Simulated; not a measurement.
**In2Se2 bilayer (AA') in a perpendicular field**

What dipole does a perpendicular field induce in the In2Se2 bilayer (AA'), and does the gap follow? A positive field points along +c.

Program: an electronic-structure code. Level of theory: plane-wave DFT, PBE-D3(BJ), built-in PAW. Results are calculated unless marked as measured.

## 1. Set-up

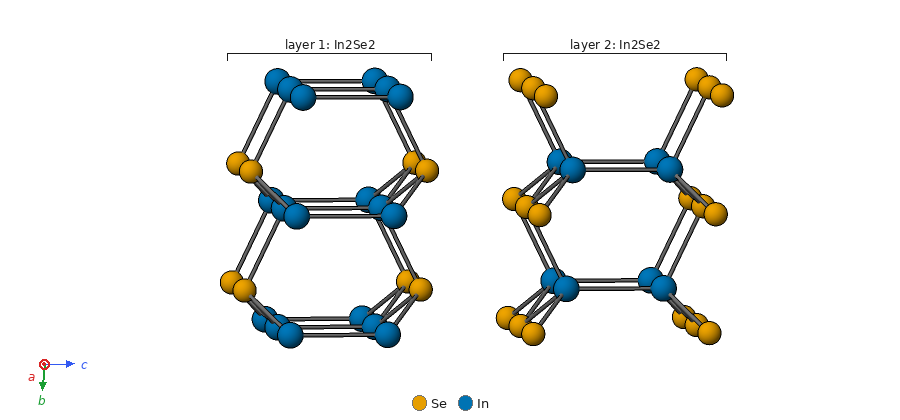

Start, viewed from the side, with the c axis across the page; selenium orange, indium blue. 2×2×1 cells are drawn. Bonds to atoms that aren't drawn are left out. Some periodic images of atoms are drawn too.

The cell holds 8 atoms: 4 Se and 4 In. Its edges and angles: a = 4.134 Å, b = 4.134 Å, c = 57.786 Å, α = 90.0°, β = 90.0°, γ = 120.0°. Regions: layer 1: In2Se2, 4 atoms (2 Se and 2 In); layer 2: In2Se2, 4 atoms (2 Se and 2 In). Vacuum lies along c.

## 2. Relaxing the slab

The starting cell is a guess, so the in-plane lattice and the atoms are relaxed first, with the slab cut off from its images along the normal.

Contents of input.yaml:

```yaml
crystal:
  lattice:
    - [4.134, 0.0, 0.0]
    - [-2.067, 3.5801490192, 0.0]
    - [0.0, 0.0, 57.7858189278]
  atoms:
    - { symbol: Se, position: [0.3333333333, 0.6666666667, 0.3841773018] }
    - { symbol: In, position: [0.0, 0.0, 0.4041035528] }
    - { symbol: In, position: [0.0, 0.0, 0.453250559] }
    - { symbol: Se, position: [0.3333333333, 0.6666666667, 0.47317681] }
    - { symbol: Se, position: [0.0, 0.0, 0.52682319] }
    - { symbol: In, position: [0.3333333333, 0.6666666667, 0.546749441] }
    - { symbol: In, position: [0.3333333333, 0.6666666667, 0.5958964472] }
    - { symbol: Se, position: [0.0, 0.0, 0.6158226982] }
  periodic: [true, true, false]
kpoints:
  mp_grid: { grid: [12, 12, 1] }
hamiltonian:
  xc: pbe
  dispersion: d3bj
scf:
  occupations: { method: fermi_dirac, width: 0.05 }
  convergence: { dr2_threshold: 1.0e-09 }
relax:
  f_tol: 0.004
  max_steps: 90
  cell: {}
output:
  write_potential: true
  write_density: true
  volumetric_format: npy
```

Run with:

```bash
$ dft run input.yaml --threads 4 --pin off --max-ram 8192MiB --backend cpu --events-out ev --progress --plain --runs-dir out
```

Numbers of over 12 decimals in the logs are rounded to 6 here.

The log of the run:

```text
Warning: relax.cell: scf.convergence.dr2_threshold = 1e-9 eV is looser than the 1.46279956143e-10 eV advised for a relaxation that steers and ends on the stress (1e-10 eV for each atom of the cell: 8, times the square of relax.cell.stress_2d_tol = 0.05 N/m over 23.4 Å (the atoms' height at the walk's start and 5 Å past either face), 2.138e-2 GPa, over a crystal's default 0.05). What an SCF threshold leaves in a stress goes as its square root, and in the free energy as the threshold itself, and one threshold admits the most on a small cell: [figures from the program's tests cut] Set scf.convergence.dr2_threshold to 1.46279956143e-10 eV or tighter. [rest of the remark cut]
Engine: dft, x86_64-unknown-linux-gnu
Pseudopotentials: kind: paw
Pseudopotential: Se, paw, valence charge 16, recommended cutoff 420 eV (normal), Se.paw
Pseudopotential: In, paw, valence charge 13, recommended cutoff 420 eV (normal), In.paw
Functional definition: PBE
  parameter kappa = 0.804
  parameter beta = 0.066725
  exchange = pbe_x(kappa = kappa, mu = beta*pi^2/3)
  correlation = pbe_c(beta = beta)
Crystal: 8 atoms, lattice volume = 855.250 Å³
Basis set: ecut = 420 eV, 16537 PW (Γ), exchange–correlation on 60×60×800 points (8 copies of the dense FFT grid, shifted against one another)
Bands: 70, of which v1, the nominal top of the filled ones, is band 58 counted from 1 (57 counted from 0)
Symmetry: 12 space group operations
Space group: P-3m1 (ITA 164), of the structure as read, at distance tolerance 9.5e-5 Å
k-points: 19 of 144
Non-local potential: Se, projectors of the file, l = 0: 2, l = 1: 2, l = 2: 3, l = 3: 1
Non-local potential: In, projectors of the file, l = 0: 2, l = 1: 2, l = 2: 2, l = 3: 2
PAW form: soft (Blöchl's): semilocal exchange-correlation on the pseudo side does not see the compensation charge
PAW one-centre angular grid: Se, 590 points (default); XC on 64 Gauss nodes
PAW one-centre angular grid: In, 590 points (default); XC on 64 Gauss nodes
Initial density: superposition of atomic densities (neutral atoms: chi_scale 0, normalization atom), corrected by the library's trained network
Initial wavefunctions: pseudopotential atomic-orbital guess
Functional: x = pbe(κ = 0.804, μ = 0.219515), c = pbe(β = 0.066725)
SCF iter   1: F=—  HF=-44273.732646 eV  |F-HF|=—  |Δ(HF+E_count)|=         —  Δρ=1.09e-3  dr2=3.86e-2  ethr=1.77e-3  ⟨swp⟩=10.8  Hψ=6725  notcnv=0  defer=29
preconditioner: auto → Resta (q_TF=auto, 1.956 Å⁻¹)  ε∞=1.6  [insulator: Δε(μ)=0.525 eV  Ē_g=13.854 eV  σ=0.050 eV  W_gap=0.98  n_scr=124 (ndim 8)  ℏωp=11.1 eV  f_vac=0.709  D(μ)=0.01/eV (n_scr^D=0)  ε∞_Penn≈1.6  vacuum switching on, ρ_ref=1.4e-2 e/Å³]
SCF iter   2: F=—  HF=-44273.738014 eV  |F-HF|=—  |Δ(HF+E_count)|=   5.37e-3  Δρ=8.40e-4  dr2=8.27e-2  ethr=3.33e-5  ⟨swp⟩=3.2  Hψ=2663  notcnv=0  defer=122
SCF iter   3: F=—  HF=-44273.730537 eV  |F-HF|=—  |Δ(HF+E_count)|=   7.48e-3  Δρ=4.15e-4  dr2=1.35e-2  ethr=3.33e-5  ⟨swp⟩=2.1  Hψ=1496  notcnv=0  defer=122
SCF iter   4: F=—  HF=-44273.729478 eV  |F-HF|=—  |Δ(HF+E_count)|=   1.06e-3  Δρ=1.83e-4  dr2=3.41e-4  ethr=1.16e-5  ⟨swp⟩=2.8  Hψ=1439  notcnv=0  defer=122
SCF iter   5: F=—  HF=-44273.729809 eV  |F-HF|=—  |Δ(HF+E_count)|=   3.31e-4  Δρ=7.23e-5  dr2=6.12e-5  ethr=2.94e-7  ⟨swp⟩=3.4  Hψ=2680  notcnv=0  defer=122
SCF iter   6: F=—  HF=-44273.729858 eV  |F-HF|=—  |Δ(HF+E_count)|=   4.83e-5  Δρ=2.63e-5  dr2=8.14e-6  ethr=5.28e-8  ⟨swp⟩=2.5  Hψ=2155  notcnv=0  defer=122
SCF iter   7: F=—  HF=-44273.729818 eV  |F-HF|=—  |Δ(HF+E_count)|=   3.98e-5  Δρ=1.00e-5  dr2=1.24e-6  ethr=7.01e-9  ⟨swp⟩=2.7  Hψ=2190  notcnv=0  defer=122
SCF iter   8: F=—  HF=-44273.729818 eV  |F-HF|=—  |Δ(HF+E_count)|=   2.11e-7  Δρ=2.01e-6  dr2=6.24e-8  ethr=1.07e-9  ⟨swp⟩=3.0  Hψ=2377  notcnv=0  defer=122
SCF iter   9: F=—  HF=-44273.729818 eV  |F-HF|=—  |Δ(HF+E_count)|=   1.16e-9  Δρ=6.46e-7  dr2=7.37e-9  ethr=5.38e-11  ⟨swp⟩=3.0  Hψ=2477  notcnv=0  defer=122
SCF iter  10: F=-44273.729818 eV  HF=-44273.729818 eV  |F-HF|=7.86e-10  |Δ(HF+E_count)|=   4.66e-9  Δρ=2.12e-7  dr2=4.35e-10  ethr=1.00e-12  ⟨swp⟩=8.8  Hψ=10061  notcnv=0
SCF 1 converged in 10 iterations: F = -44273.729818 eV  dr2 = 4.35e-10
  greatest PAW one-centre occupation: 1.000 electrons in one spin orbital (limit 2), on the Se atom at site 4 (counted from 0), in its partial waves of l = 2
relax step   1: F+E_penalty+E_count = -44273.72981812 eV  Δ(F+E_penalty+E_count) = +0.000e0 eV  max|allowed force component| = 6.258e-1 eV/Å  Δτ_max = 0.0000 Å  P = -0.457 N/m  Ω = 855.250 Å³  fix = [c, alpha, beta]  reactions: c +0.000 N/m  (10 SCF iters, accepted)
Crystal: 8 atoms, lattice volume = 820.135 Å³
Basis set: ecut = 420 eV, 16081 PW (Γ), exchange–correlation on 60×60×800 points (8 copies of the dense FFT grid, shifted against one another)
Initial density: handed on by an earlier stage of this run
Initial wavefunctions: those handed on with the density
iter 1 solved again at ethr=1.99e-4 eV; its pass at ethr=3.10e-3 eV (dr2=2.31e-1 eV) is discarded
SCF iter   1: F=—  HF=-44273.678889 eV  |F-HF|=—  |Δ(HF+E_count)|=         —  Δρ=3.82e-3  dr2=2.31e-1  ethr=1.99e-4  ⟨swp⟩=4.6  Hψ=7645  notcnv=0  defer=1
preconditioner: auto → Resta (q_TF=auto, 1.969 Å⁻¹)  ε∞=1.7  [insulator: Δε(μ)=1.119 eV  Ē_g=13.702 eV  σ=0.050 eV  W_gap=1.00  n_scr=126 (ndim 8)  ℏωp=11.3 eV  f_vac=0.705  D(μ)=0.00/eV (n_scr^D=0)  ε∞_Penn≈1.7  vacuum switching on, ρ_ref=1.4e-2 e/Å³]
SCF iter   2: F=—  HF=-44273.635192 eV  |F-HF|=—  |Δ(HF+E_count)|=   4.37e-2  Δρ=2.32e-3  dr2=9.44e-2  ethr=1.99e-4  ⟨swp⟩=4.9  Hψ=2198  notcnv=0  defer=1
SCF iter   3: F=—  HF=-44273.623690 eV  |F-HF|=—  |Δ(HF+E_count)|=   1.15e-2  Δρ=1.19e-3  dr2=4.29e-2  ethr=8.14e-5  ⟨swp⟩=3.6  Hψ=2167  notcnv=0  defer=64
SCF iter   4: F=—  HF=-44273.624612 eV  |F-HF|=—  |Δ(HF+E_count)|=   9.22e-4  Δρ=8.95e-4  dr2=5.60e-2  ethr=3.70e-5  ⟨swp⟩=2.9  Hψ=1882  notcnv=0  defer=96
SCF iter   5: F=—  HF=-44273.618833 eV  |F-HF|=—  |Δ(HF+E_count)|=   5.78e-3  Δρ=3.46e-4  dr2=4.46e-3  ethr=3.70e-5  ⟨swp⟩=2.2  Hψ=1477  notcnv=0  defer=98
SCF iter   6: F=—  HF=-44273.619098 eV  |F-HF|=—  |Δ(HF+E_count)|=   2.65e-4  Δρ=1.49e-4  dr2=6.61e-4  ethr=3.85e-6  ⟨swp⟩=2.3  Hψ=2019  notcnv=0  defer=98
SCF iter   7: F=—  HF=-44273.618997 eV  |F-HF|=—  |Δ(HF+E_count)|=   1.02e-4  Δρ=7.12e-5  dr2=1.82e-4  ethr=5.70e-7  ⟨swp⟩=2.3  Hψ=1511  notcnv=0  defer=98
SCF iter   8: F=—  HF=-44273.618960 eV  |F-HF|=—  |Δ(HF+E_count)|=   3.61e-5  Δρ=2.04e-5  dr2=1.22e-5  ethr=1.57e-7  ⟨swp⟩=3.1  Hψ=1963  notcnv=0  defer=98
[...]
SCF 3 converged in 10 iterations: F = -44273.859216 eV  dr2 = 4.66e-10
relax step   3: F+E_penalty+E_count = -44273.85921557 eV  Δ(F+E_penalty+E_count) = -1.294e-1 eV  max|allowed force component| = 7.095e-2 eV/Å  Δτ_max = 0.0913 Å  P = -1.452 N/m  Ω = 835.965 Å³  energy of the carried Pulay correction = +1.001e-3 eV  fix = [c, alpha, beta]  reactions: c -0.000 N/m  (10 SCF iters, accepted)
[...]
relax step   4: F+E_penalty+E_count = -44273.87999011 eV  Δ(F+E_penalty+E_count) = -2.077e-2 eV  max|allowed force component| = 1.109e-1 eV/Å  Δτ_max = 0.0971 Å  P = -0.948 N/m  Ω = 820.099 Å³  energy of the carried Pulay correction = +1.853e-3 eV  fix = [c, alpha, beta]  reactions: c -0.000 N/m  (10 SCF iters, accepted)
[...]
relax step   5: F+E_penalty+E_count = -44273.88457870 eV  Δ(F+E_penalty+E_count) = -4.589e-3 eV  max|allowed force component| = 4.162e-3 eV/Å  Δτ_max = 0.0067 Å  P = -0.014 N/m  Ω = 812.673 Å³  energy of the carried Pulay correction = +2.262e-3 eV  fix = [c, alpha, beta]  reactions: c -0.000 N/m  (9 SCF iters, accepted)
[...]
relax step   6: F+E_penalty+E_count = -44273.88459405 eV  Δ(F+E_penalty+E_count) = -1.536e-5 eV  max|allowed force component| = 2.888e-3 eV/Å  Δτ_max = 0.0047 Å  P = +0.004 N/m  Ω = 812.469 Å³  energy of the carried Pulay correction = +2.273e-3 eV  fix = [c, alpha, beta]  reactions: c +0.000 N/m  (8 SCF iters, accepted)
Basis set: ecut = 420 eV, 15937 PW (Γ), exchange–correlation on 54×54×800 points (8 copies of the dense FFT grid, shifted against one another)
Initial wavefunctions: pseudopotential atomic-orbital guess (no wavefunctions were taken with the density)
iter 1 solved again at ethr=2.09e-7 eV; its pass at ethr=3.10e-3 eV (dr2=2.42e-4 eV) is discarded
SCF iter   1: F=—  HF=-44273.882385 eV  |F-HF|=—  |Δ(HF+E_count)|=         —  Δρ=3.94e-5  dr2=2.27e-6  ethr=2.09e-7  ⟨swp⟩=5.4  Hψ=11921  notcnv=0
preconditioner: auto → Resta (q_TF=auto, 1.972 Å⁻¹)  ε∞=1.7  [insulator: Δε(μ)=1.083 eV  Ē_g=13.852 eV  σ=0.050 eV  W_gap=1.00  n_scr=126 (ndim 8)  ℏωp=11.4 eV  f_vac=0.702  D(μ)=0.00/eV (n_scr^D=0)  ε∞_Penn≈1.7  vacuum switching on, ρ_ref=1.4e-2 e/Å³]
SCF iter   2: F=—  HF=-44273.882407 eV  |F-HF|=—  |Δ(HF+E_count)|=   2.17e-5  Δρ=1.85e-5  dr2=5.07e-7  ethr=1.96e-9  ⟨swp⟩=2.9  Hψ=3082  notcnv=0
SCF iter   3: F=—  HF=-44273.882408 eV  |F-HF|=—  |Δ(HF+E_count)|=   5.82e-7  Δρ=4.59e-6  dr2=1.17e-7  ethr=4.37e-10  ⟨swp⟩=2.7  Hψ=2277  notcnv=0
SCF iter   4: F=—  HF=-44273.882408 eV  |F-HF|=—  |Δ(HF+E_count)|=   7.36e-8  Δρ=2.15e-6  dr2=4.18e-7  ethr=1.01e-10  ⟨swp⟩=3.4  Hψ=2697  notcnv=0  recentre
SCF iter   5: F=—  HF=-44273.882408 eV  |F-HF|=—  |Δ(HF+E_count)|=   4.28e-8  Δρ=7.35e-7  dr2=2.23e-8  ethr=1.01e-10  ⟨swp⟩=2.1  Hψ=1510  notcnv=0
SCF iter   6: F=-44273.882408 eV  HF=-44273.882408 eV  |F-HF|=5.97e-10  |Δ(HF+E_count)|=  9.60e-10  Δρ=3.04e-7  dr2=3.76e-10  ethr=1.00e-12  ⟨swp⟩=14.3  Hψ=10743  notcnv=0
SCF 7 converged in 6 iterations: F = -44273.882408 eV  dr2 = 3.76e-10
relax step   7: F+E_penalty+E_count = -44273.88240777 eV  Δ(F+E_penalty+E_count) = +2.186e-3 eV  max|allowed force component| = 3.088e-3 eV/Å  Δτ_max = 0.0000 Å  P = -0.000 N/m  Ω = 812.469 Å³  fix = [c, alpha, beta]  reactions: c -0.000 N/m  stress off target by 2.36e-4 N/m on what of the cell is left free  SCF on the basis re-selected at this cell (its energy is not comparable with the rows above)  (6 SCF iters)
basis re-selected at this cell: Δ(F+E_penalty+E_count) = +2.186e-3 eV, ΔP = -0.004 N/m vs the last step (what re-selecting the basis moved, of the pressure what is left beyond the Pulay correction that the steps carried, after the strain that the cell walked since its last selection, with what the two solves' SCF thresholds leave and, on support functions, any second-order correction that the steps lacked; it is no measure of the basis error at this ecutwfc). The dense FFT grid was sized anew with the basis: this SCF ran on 27×27×400 points, the steps before it on 30×30×400, so part of this shift can come from that change (see relax.cell in the input reference). [rest of the remark cut]
WARN: The output density's exchange-correlation potential varies sharply where the density is thin. Do not read a vacuum level from v_tot or v_xc, or from such a field of the output density. On a cell that repeats whose density bears no net charge and no dipole along the vacuum's axis use v_es (v_loc + v_h of the components); under efield.dipole_correction with no amplitude use v_es + v_field, which holds any externa [...]
SCF converged after 6 iterations
Free energy (F): -44273.882408 eV
Harris-Foulkes:  -44273.882408 eV  (|F-HF|=5.97e-10)
Internal energy: -44273.882407 eV  (E = F + TS)
E sigma→0 (E₀):  -44273.882407 eV
Entropy (-TS):   -0.000001 eV (-0.000 meV/atom)
Fermi energy:    -5.059495 eV
--- Per-component energies (eV) ---
  E_band       = -3272.107764
  E_kinetic    = 1444.159783
  E_local      = -790839.202907  (includes V_loc(G=0)·N_el)
  E_nonlocal   = -914.108315
  E_hartree    = 394081.900224
  E_xc         = -1276.800348
  E_vxc        = -788.095572  (∫ρ·V_xc dr)
  E_paw        = -24265.529793  (= ΣΔE_a)
  E_vpaw       = -338.657597  (= ΣTr[D̂ρ^β])
  E_aug_tail   = -0.002307  (compensation charges beyond the density's cutoff)
  E_ewald      = 377497.765923
  E_disp       = -2.064668  (pairwise vdW)
  E_smearing   = -0.000001  (= −TS)
  E_closure    = -0.000000  (closes the sum)
  Σ components = -44273.882408   (vs F -44273.882408, Δ=0.00e0)
--- Forces (eV/Å), atoms counted from 1 ---
  atom   1  Se     0.00000000     0.00000000    -0.00132403
  atom   2  In     0.00000000    -0.00000000    -0.00014010
  atom   3  In     0.00000000    -0.00000000     0.00040116
  atom   4  Se     0.00000000     0.00000000     0.00308842
  atom   5  Se    -0.00000000    -0.00000000    -0.00308842
  atom   6  In     0.00000000     0.00000000    -0.00040116
  atom   7  In     0.00000000     0.00000000     0.00014010
  atom   8  Se     0.00000000    -0.00000000     0.00132403
  max |Σ_I F_I| component: 2.31e-18 eV/Å
--- 2D stress c σ (N/m, compression-positive) ---
       -0.000236      -0.000000       0.000000
       -0.000000      -0.000236      -0.000000
        0.000000      -0.000000      -0.000000
  P = ½ c Tr σ = -0.0002 N/m
--- Band table (eV; the first three rows and the last of 19) ---
  k-point 0: bands = [... 54 lower, -6.4040, -6.3488, -6.3488, -5.7234, -4.5840, -3.8933, -3.1382, -3.1102, ... 8 higher]
  k-point 1: bands = [... 54 lower, -6.4834, -6.4186, -6.2165, -5.6668, -4.1668, -3.6459, -2.7661, -2.7566, ... 8 higher]
  k-point 2: bands = [... 54 lower, -6.6860, -6.6024, -6.1416, -5.7115, -3.5540, -3.3015, -2.5617, -2.3994, ... 8 higher]
  k-point 18: bands = [... 54 lower, -7.3794, -7.3794, -6.9312, -6.9312, -3.5917, -3.2966, -2.9016, -2.9016, ... 8 higher]
  the weakly bound empty levels are not read free of the cell's end (no_gap_told)
--- Relaxed structure (6 steps of the walk, 5 accepted, 1 SCFs on fresh bases) ---
  F+E_penalty+E_count = -44273.88240777 eV   max|allowed force component| = 3.088e-3 eV/Å   (the final SCF, on the basis selected at the relaxed cell)
  cell:  # Å, volume = 812.4686 Å³
    - [4.029279, 0.0, 0]
    - [-2.014639, 3.489458, 0]
    - [0, 0, 57.7858189278]
  atoms:
    - { symbol: Se, position: [0.333333, 0.666667, 0.380767] }
    - { symbol: In, position: [9.251858539620035e-18, -5.08852219630634e-17, 0.403145] }
    - { symbol: In, position: [9.251858539620035e-18, -5.08852219630634e-17, 0.451499] }
    - { symbol: Se, position: [0.333333, 0.666667, 0.473807] }
    - { symbol: Se, position: [9.251858539620035e-18, -5.08852219630634e-17, 0.526193] }
    - { symbol: In, position: [0.333333, 0.666667, 0.548501] }
    - { symbol: In, position: [0.333333, 0.666667, 0.596855] }
    - { symbol: Se, position: [9.251858539620035e-18, -5.08852219630634e-17, 0.619233] }
```

Elapsed: 97 s, on 4 threads of Intel Xeon Platinum 8488C (Sapphire Rapids), shared host; peak memory 2.2 GiB.

Relaxation path:

```tsv
step	energy less that of the first step (eV)	largest force component (eV/Å)	volume (Å³)
1	0.0000	0.6258	855.25
2	0.1109	1.4467	820.14
3	-0.1294	0.0710	835.97
4	-0.1502	0.1109	820.10
5	-0.1548	0.0042	812.67
6	-0.1548	0.0029	812.47
7*	-0.1526	0.0031	812.47
```

Relaxation steps marked * repeat the geometry before them on a plane-wave basis chosen anew for their cell, so energy and pressure can jump there. Relaxation step 2 was tried and not accepted.

Forces are held to the 12 operations that the run works with; a distortion that breaks them can't arise in this run.

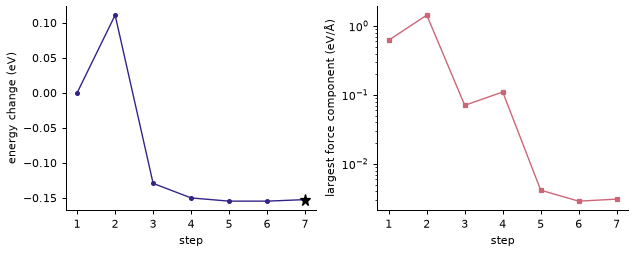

Energy and largest force along the relaxation. Stars mark steps on a basis chosen anew.

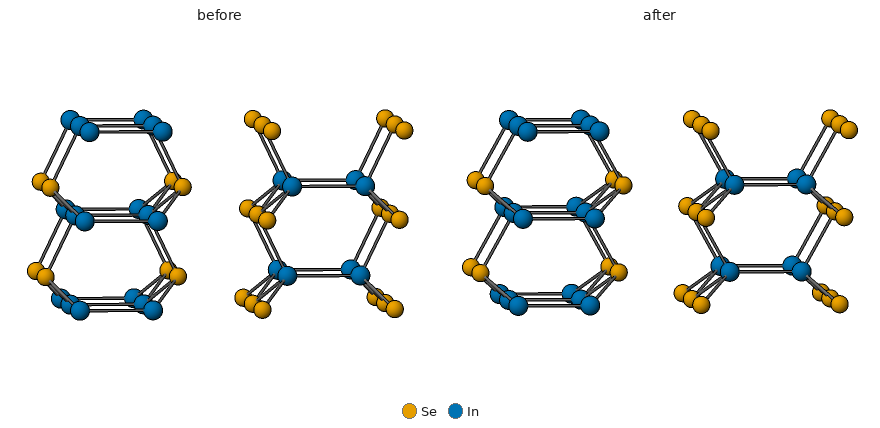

The structure before and after the relaxation, drawn at the same scale. Bonds to atoms that aren't drawn are left out.

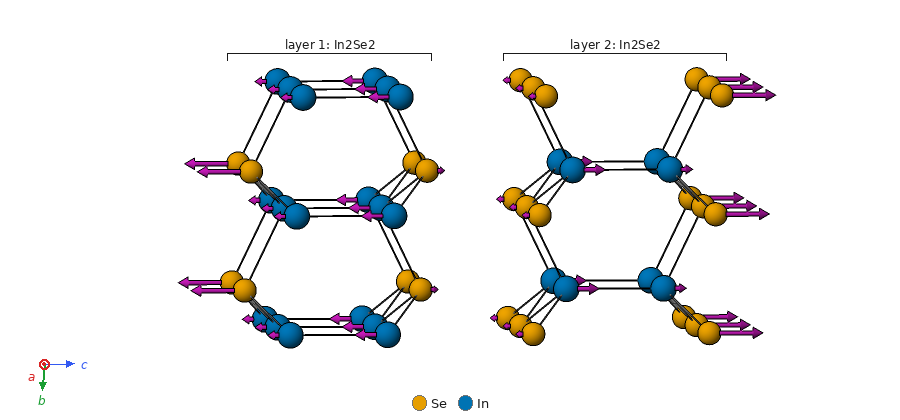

Displacements in the relaxation, exaggerated, measured against the changing cell; the longest in the cell stands for 0.20 Å. Bonds to atoms that aren't drawn are left out. 2×2×1 cells are drawn. Some periodic images of atoms are drawn too.

```tsv
cell as run	before	after	change
a (Å)	4.134	4.029	-2.5 %
b (Å)	4.134	4.029	-2.5 %
```

The atoms that moved most (Å, along periodic axes as changes of fractional coordinates times the final cell, across vacuum about the mean position):

```tsv
atom	dx	dy	dz	length
Se1	0.000	0.000	-0.197	0.197
Se8	0.000	0.000	0.197	0.197
In3	0.000	0.000	-0.101	0.101
In6	0.000	0.000	0.101	0.101
In7	0.000	0.000	0.055	0.055
In2	0.000	0.000	-0.055	0.055
Se5	0.000	0.000	-0.036	0.036
Se4	0.000	0.000	0.036	0.036
```

The relaxed structure:

```cif
data_structure
_symmetry_space_group_name_H-M 'P 1'
_symmetry_Int_Tables_number 1
_cell_length_a 4.0293
_cell_length_b 4.0293
_cell_length_c 57.7858
_cell_angle_alpha 90.000
_cell_angle_beta 90.000
_cell_angle_gamma 120.000
_cell_volume 812.47
loop_
_atom_site_label
_atom_site_type_symbol
_atom_site_fract_x
_atom_site_fract_y
_atom_site_fract_z
_atom_site_occupancy
Se1 Se 0.33333 0.66667 0.38077 1
In2 In 0.00000 0.00000 0.40315 1
In3 In 0.00000 0.00000 0.45150 1
Se4 Se 0.33333 0.66667 0.47381 1
Se5 Se 0.00000 0.00000 0.52619 1
In6 In 0.33333 0.66667 0.54850 1
In7 In 0.33333 0.66667 0.59685 1
Se8 Se 0.00000 0.00000 0.61923 1
```

The lattice constant a goes from 4.134 to 4.029 Å.

(Part 1 of 3 ends here.)

[Logs are printed without paths, hosts, clocks, repeated set-up lines and the standing remarks that a program may print on its own settings, such as how far it seeks lower states.]

[Hosts, paths, dates, database ids (printed as entryN), source tags and the programs' standing remarks are cut or masked in the printed files.]

[Maps of the electrostatic potential energy from the program leave out the sawtooth potential of an applied field or a dipole correction, so their vacuum need not be flat; planar profiles and work functions include it.]
